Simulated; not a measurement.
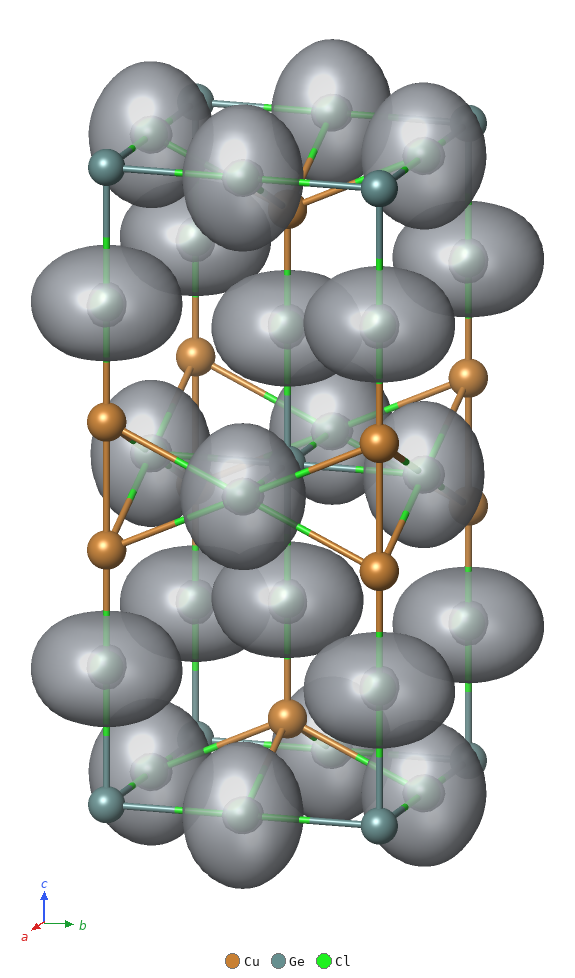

The picture shows: Cu$_{2}$GeCl$_{4}$. Isosurface of the ELF at 0.65 (grey), seen slightly off an axis. Core shells and regions of very low density are left out. Sticks mark near contacts.

Space group I4/mmm; a cell that goes back to a database of computed crystals (as listed there, or changed since), not necessarily the ambient phase; started from the K2MgH4-139 prototype, which need not be the ambient phase; computed without spin polarisation.

These are results of DFT, PBEsol, plane waves, PAW, not measurements.

In a PAW calculation such maps are meaningful between the atoms, not at the nuclei.

The calculation's input:

```
crystal:
  lattice:
    - [-2.37883611, 2.37883611, 8.04208307]
    - [2.37883611, -2.37883611, 8.04208307]
    - [2.37883611, 2.37883611, -8.04208307]
  atoms:
    - { symbol: Cu, position: [0.64391956, 0.64391956, 0.0] }
    - { symbol: Cu, position: [0.35608044, 0.35608044, 0.0] }
    - { symbol: Ge, position: [0.0, 0.0, 0.0] }
    - { symbol: Cl, position: [0.0, 0.5, 0.5] }
    - { symbol: Cl, position: [0.5, 0.0, 0.5] }
    - { symbol: Cl, position: [0.85194696, 0.85194696, 0.0] }
    - { symbol: Cl, position: [0.14805304, 0.14805304, 0.0] }
kpoints:
  mp_grid: { grid: [6, 6, 6] }
hamiltonian:
  xc: pbesol
scf:
  occupations: { method: fermi_dirac, width: 0.03 }
relax:
  f_tol: 0.01
  cell: {}
  max_steps: 120
output:
  write_density: true
  write_potential: true
  elf: true
  volumetric_format: npy
```

Launched as:

```sh
dft run input.yaml --threads 4 --pin off --max-ram 4608MiB --backend cpu --events-out ev --progress --plain --runs-dir out
```

Below, planes, directions and counts refer to the conventional cell (a = 5.09 Å, b = 5.09 Å, c = 11.65 Å, α = 90.00°, β = 90.00°, γ = 90.00°).

The fields are those of the run's last geometry, not of the input's.

**What do the ELF domains correspond to?**

The surface consists of eight regions wrapped around Cl (the valence shell of each), counted in one cell of 14 atoms. Any copies at cell faces, edges or corners count once. Profiles from the grid: Cu–Cl (2.15 Å): the ELF peaks at about 0.80 in the valence shell of Cl, 0.8 Å from its nucleus, and is about 0.40 at the midpoint. Cu–Cu (2.34 Å): the ELF is about 0.25 at the midpoint (no shared electron pair shows on this line).

The PBEsol relaxation behind this (7 atoms in its input) took 64 s on 4 threads of Arm Neoverse V2, with a peak memory of 0.7 GiB. The host was shared, so the time is rough. The program was a development build.
